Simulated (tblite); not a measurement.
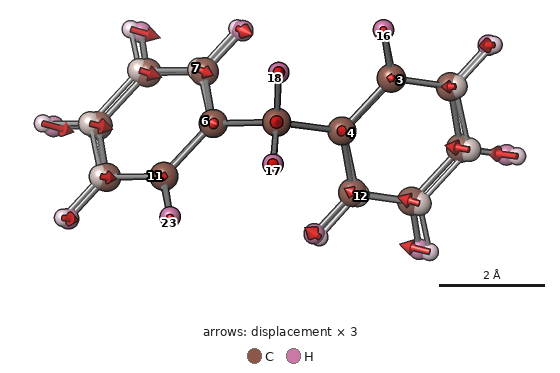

A relaxation of C$_{13}$H$_{12}$. The starting structure is drawn faded, the final one solid; red arrows show the displacements, 3 times their true length. The two geometries are superimposed by the best rigid fit.

The picture is a ball-and-stick view, seen face on.

All numbers below come from GFN2-xTB geometry optimisation, gas phase in tblite. 

What happened in the run?

Answer. The atom that moves furthest after the best rigid fit is an H atom (0.24 Å). Largest moves by element: H 0.24 Å, C 0.18 Å. Among the contacts that change: C–C 1.414 → 1.390 Å, C–H 1.104 → 1.081 Å, C–C 1.518 → 1.507 Å, C–C 1.395 → 1.383 Å. Among the angles between lasting bonds that change: C–C–C 114.1° → 110.0°, H–C–H 105.4° → 108.2°, C–C–H 107.6° → 109.6°. After 56 geometry steps the energy has fallen by 2.58 kcal/mol.

Cost: the GFN2-xTB geometry optimisation behind this (25 atoms in its input) took 3.9 s of wall time on 2 threads of Intel Xeon at 2.5 GHz, with a peak memory of 0.18 GiB. The host was shared with other jobs.
